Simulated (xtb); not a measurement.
C2H4FNSi: molecular dynamics

The run: molecular dynamics of C2H4FNSi. Method and program: GFN2-xTB (xtb 6.7.1).

The geometry was optimised with GFN2-xTB.

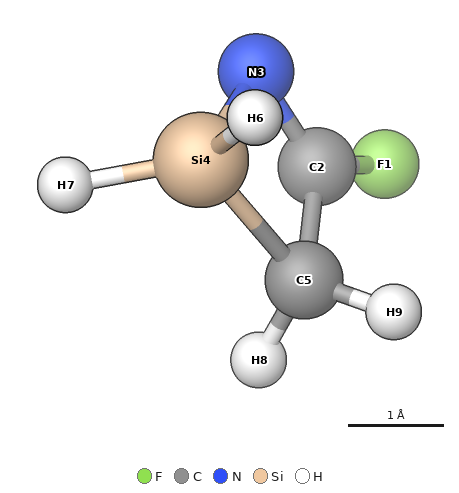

The input geometry (ball-and-stick view, seen at a tilt; atoms are numbered from 1 in the order of the input). Bond lengths as drawn: C–C 1.48 Å, C–F 1.33 Å, C–H 1.09 Å, C–N 1.27 Å, C–Si 1.94 Å, H–Si 1.45 Å and N–Si 1.78 Å.

## Input file (input.xyz)
```
9

F      1.53934500    -1.75580600     0.68766400
C      0.82432200    -0.77153400     0.16062400
N      1.15026300    -0.16183400    -0.90568300
Si    -0.29179400     0.88521200    -0.81370000
C     -0.43836200    -0.25911800     0.74237400
H      0.02042900     2.27316800    -0.52671800
H     -1.26197500     0.62319800    -1.86080200
H     -1.22878700    -1.00435100     0.78329100
H     -0.31343000     0.17106400     1.73295000
```

## File xtb.inp
```
$md
   temp=300
   time=0.2
   step=1
   dump=20
   hmass=1
   shake=0
   nvt=false
$end
```

Command:
```bash
xtb input.xyz --gfn 2 --md -I xtb.inp | tee out.txt
```

## Output
```
* xtb version 6.7.1
   ID    Z sym.   atoms
    1    9 F      1
    2    6 C      2, 5
    3    7 N      3
    4   14 Si     4
    5    1 H      6-9

           -------------------------------------------------
          |                Calculation Setup                |
           -------------------------------------------------

          program call               : xtb input.xyz --gfn 2 --md -I xtb.inp
          coordinate file            : input.xyz
          omp threads                :                     1

           -------------------------------------------------
          |                 G F N 2 - x T B                 |
           -------------------------------------------------

      * Hamiltonian:
        H0-scaling (s, p, d)           1.850000    2.230000    2.230000
        zeta-weighting                 0.500000
      * Dispersion:
        s8                             2.700000
        a1                             0.520000
        a2                             5.000000
        s9                             5.000000
      * Repulsion:
        kExp                           1.500000    1.000000
        rExp                           1.000000
      * Coulomb:
        alpha                          2.000000
        third order                    shell-resolved
        anisotropic                    true
        a3                             3.000000
        a5                             4.000000
        cn-shift                       1.200000
        cn-exp                         4.000000
        max-rad                        5.000000

          ...................................................
          :                      SETUP                      :
          :.................................................:
          :  # basis functions                  30          :
          :  # atomic orbitals                  29          :
          :  # shells                           15          :
          :  # electrons                        28          :
          :  max. iterations                   250          :
          :  Hamiltonian                  GFN2-xTB          :
          :  restarted?                      false          :
          :  GBSA solvation                  false          :
          :  PC potential                    false          :
          :  electronic temp.          300.0000000     K    :
          :  accuracy                    1.0000000          :
          :  -> integral cutoff          0.2500000E+02      :
          :  -> integral neglect         0.1000000E-07      :
          :  -> SCF convergence          0.1000000E-05 Eh   :
          :  -> wf. convergence          0.1000000E-03 e    :
          :  Broyden damping             0.4000000          :
          :  net charge                          0          :
          :  unpaired electrons                  0          :
          ...................................................

 iter      E             dE          RMSdq      gap      omega  full diag
   1    -15.7355713 -0.157356E+02  0.653E+00    4.16       0.0  T
   2    -15.8041011 -0.685297E-01  0.281E+00    3.62       1.0  T
   3    -15.8079722 -0.387111E-02  0.267E+00    3.70       1.0  T
   4    -15.8178646 -0.989240E-02  0.986E-01    3.56       1.0  T
   5    -15.8174083  0.456259E-03  0.534E-01    3.48       1.0  T
   6    -15.8179745 -0.566164E-03  0.188E-01    3.54       1.0  T
   7    -15.8181483 -0.173851E-03  0.114E-01    3.50       1.0  T
   8    -15.8181578 -0.945299E-05  0.171E-02    3.51       1.9  T
   9    -15.8181585 -0.683909E-06  0.119E-02    3.51       2.8  T
  10    -15.8181583  0.159423E-06  0.866E-03    3.51       3.8  T
  11    -15.8181585 -0.173840E-06  0.312E-03    3.51      10.7  T
  12    -15.8181585 -0.228124E-07  0.108E-03    3.51      30.9  T
  13    -15.8181585 -0.318735E-08  0.453E-04    3.51      73.5  T
  14    -15.8181585 -0.659451E-09  0.338E-05    3.51     985.4  T

   *** convergence criteria satisfied after 14 iterations ***

         #    Occupation            Energy/Eh            Energy/eV
      -------------------------------------------------------------
         1        2.0000           -0.8362676             -22.7560
       ...           ...                  ...                  ...
         8        2.0000           -0.5023611             -13.6699
         9        2.0000           -0.4998671             -13.6021
        10        2.0000           -0.4608889             -12.5414
        11        2.0000           -0.4606932             -12.5361
        12        2.0000           -0.4419891             -12.0271
        13        2.0000           -0.4234026             -11.5214
        14        2.0000           -0.3826657             -10.4129 (HOMO)
        15                         -0.2537695              -6.9054 (LUMO)
        16                         -0.2253994              -6.1334
        17                         -0.1934962              -5.2653
        18                         -0.1488485              -4.0504
        19                         -0.0846418              -2.3032
       ...                                ...                  ...
        29                          0.6824198              18.5696
      -------------------------------------------------------------
                  HL-Gap            0.1288962 Eh            3.5074 eV
             Fermi-level           -0.3182176 Eh           -8.6591 eV

 SCC (total)                   0 d,  0 h,  0 min,  0.007 sec
 SCC setup                      ...        0 min,  0.000 sec (  1.406%)
 Dispersion                     ...        0 min,  0.000 sec (  0.548%)
 classical contributions        ...        0 min,  0.000 sec (  0.189%)
 integral evaluation            ...        0 min,  0.001 sec ( 14.294%)
 iterations                     ...        0 min,  0.004 sec ( 58.832%)
 molecular gradient             ...        0 min,  0.002 sec ( 23.284%)
 printout                       ...        0 min,  0.000 sec (  1.293%)

         :::::::::::::::::::::::::::::::::::::::::::::::::::::
         ::                     SUMMARY                     ::
         :::::::::::::::::::::::::::::::::::::::::::::::::::::
         :: total energy             -15.670627139597 Eh    ::
         :: gradient norm              0.000069253172 Eh/a0 ::
         :: HOMO-LUMO gap              3.507444990734 eV    ::
         ::.................................................::
         :: SCC energy               -15.818156452645 Eh    ::
         :: -> isotropic ES            0.041915441195 Eh    ::
         :: -> anisotropic ES          0.002353915821 Eh    ::
         :: -> anisotropic XC          0.002974203314 Eh    ::
         :: -> dispersion             -0.005053585250 Eh    ::
         :: repulsion energy           0.147529313047 Eh    ::
         :: add. restraining           0.000000000000 Eh    ::
         :: total charge              -0.000000000000 e     ::
         :::::::::::::::::::::::::::::::::::::::::::::::::::::

           -------------------------------------------------
          |                Property Printout                |
           -------------------------------------------------

    * Orbital Energies and Occupations

         #    Occupation            Energy/Eh            Energy/eV
      -------------------------------------------------------------
         1        2.0000           -0.8362676             -22.7560
         2        2.0000           -0.7706525             -20.9705
         3        2.0000           -0.6384503             -17.3731
         4        2.0000           -0.6150154             -16.7354
         5        2.0000           -0.5734702             -15.6049
         6        2.0000           -0.5549543             -15.1011
         7        2.0000           -0.5409781             -14.7208
         8        2.0000           -0.5023611             -13.6699
         9        2.0000           -0.4998671             -13.6021
        10        2.0000           -0.4608889             -12.5414
        11        2.0000           -0.4606932             -12.5361
        12        2.0000           -0.4419891             -12.0271
        13        2.0000           -0.4234026             -11.5214
        14        2.0000           -0.3826657             -10.4129 (HOMO)
        15                         -0.2537695              -6.9054 (LUMO)
        16                         -0.2253994              -6.1334
        17                         -0.1934962              -5.2653
        18                         -0.1488485              -4.0504
        19                         -0.0846418              -2.3032
        20                         -0.0745466              -2.0285
        21                          0.0754783               2.0539
        22                          0.1612721               4.3884
        23                          0.2226700               6.0592
        24                          0.2288751               6.2280
        25                          0.3513035               9.5595
       ...                                ...                  ...
        29                          0.6824198              18.5696
      -------------------------------------------------------------
                  HL-Gap            0.1288962 Eh            3.5074 eV
             Fermi-level           -0.3182176 Eh           -8.6591 eV

     #   Z          covCN         q      C6AA      α(0)
     1   9 F        0.786    -0.187    11.102     3.936
     2   6 C        3.354     0.268    20.194     7.071
     3   7 N        1.757    -0.380    30.736     8.207
     4  14 Si       4.209     0.515    96.315    18.766
     5   6 C        3.723    -0.198    24.531     7.073
     6   1 H        0.921    -0.052     4.147     3.185
     7   1 H        0.921    -0.052     4.146     3.185
     8   1 H        0.925     0.044     2.400     2.423
     9   1 H        0.925     0.044     2.400     2.423

 Mol. C6AA /au·bohr⁶  :       1219.726083
 Mol. C8AA /au·bohr⁸  :      38497.908123
 Mol. α(0) /au        :         56.267633

Wiberg/Mayer (AO) data.
largest (>0.10) Wiberg bond orders for each atom

 ---------------------------------------------------------------------------
     #   Z sym  total        # sym  WBO       # sym  WBO       # sym  WBO
 ---------------------------------------------------------------------------
     1   9 F    1.179 --     2 C    0.999     3 N    0.102
     2   6 C    3.878 --     3 N    1.797     5 C    1.049     1 F    0.999
     3   7 N    3.045 --     2 C    1.797     4 Si   0.990     1 F    0.102
     4  14 Si   3.621 --     3 N    0.990     6 H    0.878     7 H    0.878
                             5 C    0.833
     5   6 C    3.958 --     2 C    1.049     8 H    0.964     9 H    0.964
                             4 Si   0.833
     6   1 H    0.997 --     4 Si   0.878
     7   1 H    0.997 --     4 Si   0.878
     8   1 H    0.998 --     5 C    0.964
     9   1 H    0.998 --     5 C    0.964
 ---------------------------------------------------------------------------

Topologies differ in total number of bonds
Writing topology from bond orders to xtbtopo.mol

molecular dipole:
                 x           y           z       tot (Debye)
 q only:       -1.077       0.949      -0.137
   full:       -1.144       0.652       0.294       3.430
molecular quadrupole (traceless):
                xx          xy          yy          xz          yz          zz
 q only:       -1.896       1.824       0.727       1.247      -0.504       1.168
  q+dip:       -2.535       3.904       0.959       2.140       0.870       1.576
   full:       -2.998       3.524       1.323       2.478       0.041       1.675

           -------------------------------------------------
          | TOTAL ENERGY              -15.670627139597 Eh   |
          | GRADIENT NORM               0.000069253172 Eh/α |
          | HOMO-LUMO GAP               3.507444990734 eV   |
           -------------------------------------------------
           -------------------------------------------------
          |               Molecular Dynamics                |
           -------------------------------------------------
 trajectories on xtb.trj or xtb.trj.<n>

 MD time /ps        :    0.20
 dt /fs             :    1.00
 SCC accuracy       :    2.00
 temperature /K     :  300.00
 max steps          :   200
 block length (av.) :  5000
 dumpstep(trj) /fs  :   20.00    20
 dumpstep(coords)/fs: 1000.00  1000
 H atoms mass (amu) :     1
 # deg. of freedom  :    27
 SHAKE off
         time (ps)    <Epot>      Ekin   <T>   T     Etot       error
      0    0.00      0.00000   0.0599    0.    0.   -15.61077    0.0000
 average properties
 Epot               :  -15.562595596001641
 Epot (accurate SCC):  -15.638873560854639
 Ekin               :   2.7470899954879256E-002
 Etot               :  -15.535124696046761
 T                  :   642.56535488926238
 normal exit of md()

------------------------------------------------------------------------
------------------------------------------------------------------------
 total:
 *  cpu-time:     0 d,  0 h,  0 min,  1.014 sec
 * ratio c/w:     0.999 speedup
 SCF:
 *  cpu-time:     0 d,  0 h,  0 min,  0.007 sec
 * ratio c/w:     1.000 speedup
 MD:
 *  cpu-time:     0 d,  0 h,  0 min,  0.995 sec
 * ratio c/w:     0.999 speedup
```

## Standard error
```
normal termination of xtb
```

## Trajectory as extended XYZ (Å, eV, eV/Å), 10 frames, from step=0 to step=9
```
9
Properties=species:S:1:pos:R:3 step=0 time_fs=0.0 energy=-426.41949
F     1.5393   -1.7558    0.6877
C     0.8243   -0.7715    0.1606
N     1.1503   -0.1618   -0.9057
Si   -0.2918    0.8852   -0.8137
C    -0.4384   -0.2591    0.7424
H     0.0204    2.2732   -0.5267
H    -1.2620    0.6232   -1.8608
H    -1.2288   -1.0044    0.7833
H    -0.3134    0.1711    1.7329
9
Properties=species:S:1:pos:R:3 step=1 time_fs=20.0 energy=-425.31419
F     1.5981   -1.6531    0.7113
C     0.8022   -0.7768    0.1537
N     1.0859   -0.2600   -0.9868
Si   -0.2514    0.8726   -0.7936
C    -0.5091   -0.3283    0.7142
H     0.4924    2.1245   -0.0289
H    -1.3574    1.3423   -1.8666
H    -1.3964   -0.9387    0.8733
H    -0.5217    0.0381    1.6327
9
Properties=species:S:1:pos:R:3 step=2 time_fs=40.0 energy=-425.69265
F     1.6515   -1.6008    0.7949
C     0.7458   -0.8781    0.0842
N     0.9723   -0.3532   -1.0438
Si   -0.2247    0.9626   -0.7478
C    -0.4783   -0.3452    0.6381
H     0.3431    2.1874   -0.2906
H    -1.1330    1.0298   -1.7482
H    -1.2594   -1.1464    0.4846
H    -0.6013   -0.3024    1.8378
9
Properties=species:S:1:pos:R:3 step=3 time_fs=60.0 energy=-425.66535
F     1.6367   -1.5808    0.7955
C     0.7514   -0.8346    0.0674
N     0.9951   -0.3653   -1.0756
Si   -0.2023    0.9491   -0.7256
C    -0.5169   -0.4043    0.6500
H     0.3989    2.2499   -0.4021
H    -1.3808    0.9848   -1.6916
H    -1.4324   -1.0010    0.3654
H    -0.5044   -0.1095    1.8801
9
Properties=species:S:1:pos:R:3 step=4 time_fs=80.0 energy=-425.63873
F     1.5856   -1.6031    0.7278
C     0.7787   -0.8065    0.0963
N     1.0662   -0.2768   -0.9800
Si   -0.2333    0.8714   -0.7809
C    -0.5065   -0.3438    0.7219
H     0.6051    2.0785   -0.0745
H    -1.4612    1.3185   -1.6634
H    -1.2951   -1.0646    0.5122
H    -0.3777    0.0954    1.6669
9
Properties=species:S:1:pos:R:3 step=5 time_fs=100.0 energy=-425.78116
F     1.6035   -1.7536    0.7292
C     0.8458   -0.8103    0.1277
N     1.0963   -0.2266   -0.9299
Si   -0.2984    0.9258   -0.8090
C    -0.4883   -0.2563    0.7294
H     0.0234    2.2231   -0.3914
H    -1.0843    0.8425   -1.8907
H    -1.1524   -1.0776    0.6689
H    -0.2730    0.0627    1.6490
9
Properties=species:S:1:pos:R:3 step=6 time_fs=120.0 energy=-425.78333
F     1.5319   -1.8171    0.6707
C     0.8606   -0.7561    0.1589
N     1.1680   -0.1365   -0.8575
Si   -0.3127    0.9086   -0.8248
C    -0.3869   -0.2683    0.7510
H    -0.3555    2.3942   -0.7983
H    -1.2053    0.2338   -1.9336
H    -1.2188   -0.9140    0.8000
H    -0.3456    0.2549    1.8722
9
Properties=species:S:1:pos:R:3 step=7 time_fs=140.0 energy=-425.42319
F     1.4342   -1.8251    0.5740
C     0.8352   -0.6587    0.1626
N     1.2853   -0.0027   -0.7877
Si   -0.3076    0.7723   -0.8375
C    -0.3625   -0.2068    0.7977
H    -0.0774    2.3544   -0.7086
H    -1.4929    0.2937   -1.7365
H    -1.1425   -0.8895    1.1407
H    -0.3274    0.4080    1.8563
9
Properties=species:S:1:pos:R:3 step=8 time_fs=160.0 energy=-425.50946
F     1.4043   -1.8726    0.5214
C     0.9061   -0.6408    0.2332
N     1.2728    0.0220   -0.7328
Si   -0.3326    0.7737   -0.8649
C    -0.3482   -0.1546    0.8185
H    -0.3754    2.1143   -0.7774
H    -1.0207    0.1930   -1.8635
H    -1.0540   -0.8677    1.3847
H    -0.1702    0.4038    1.7106
9
Properties=species:S:1:pos:R:3 step=9 time_fs=180.0 energy=-425.41616
F     1.4349   -1.8864    0.5427
C     0.9062   -0.7167    0.2050
N     1.2628   -0.0141   -0.7309
Si   -0.3346    0.8303   -0.8698
C    -0.3245   -0.1414    0.8771
H    -0.8992    2.2603   -0.8867
H    -0.9342   -0.1011   -2.0456
H    -1.2358   -0.8563    1.0741
H    -0.2225    0.4730    1.6560
```

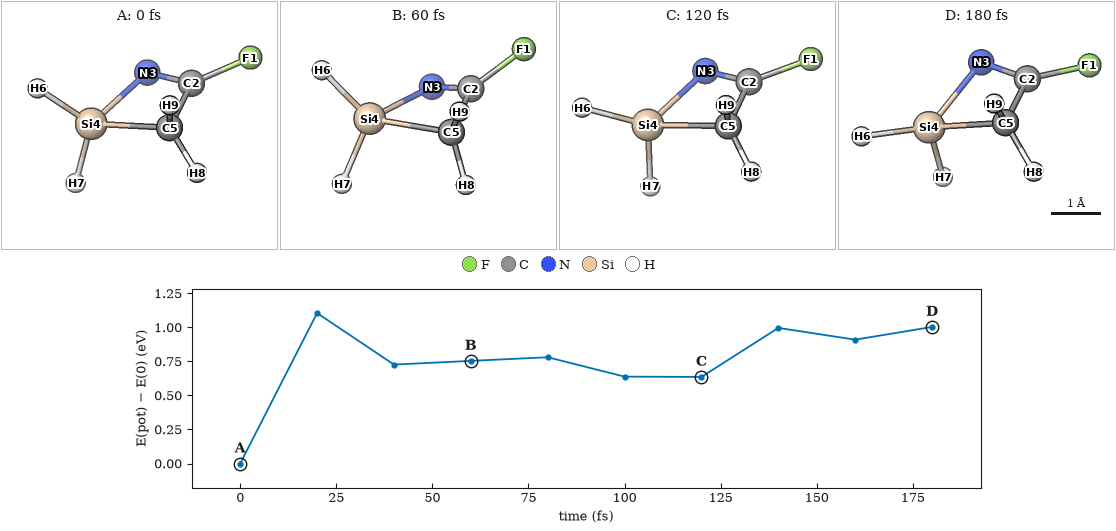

Frames of the molecular dynamics (ball-and-stick, seen at a tilt) above the curves, on which the letters mark them. The trajectory kept here has 10 frames over 180 fs. The potential energy ends 1.003 eV above its first value. After an unweighted best fit of the last frame on the first, the root-mean-square displacement is 0.38 Å, and F1 has moved furthest (0.61 Å).

## Results in brief

```json
{"quantity": "outcome", "value": "finished"}
{"quantity": "trajectory", "value": "10 frames kept, 180 fs"}
{"quantity": "electrons treated", "value": "28"}
{"quantity": "potential energy (first step)", "value": "−15.670627 hartree"}
{"quantity": "dispersion energy (first step)", "value": "−0.005054 hartree"}
{"quantity": "basis functions (first step)", "value": "30"}
{"quantity": "hardware", "value": "1 thread of Intel Xeon @ 2.70GHz, 189 GiB of memory available, shared host"}
{"quantity": "wall time", "value": "1.1 s"}
{"quantity": "peak memory", "value": "0.071 GiB"}
```

Settings chosen away from the usual ones: method = gfn2-xtb; task = md; geo = {"prev": "A"}; x = {"md_temperature": 300, "md_time": 0.2, "time_step": 1, "md_dump": 20, "hydrogen_mass": 1, "shake": 0, "nvt": "false"}. So short a trajectory is not equilibrated.
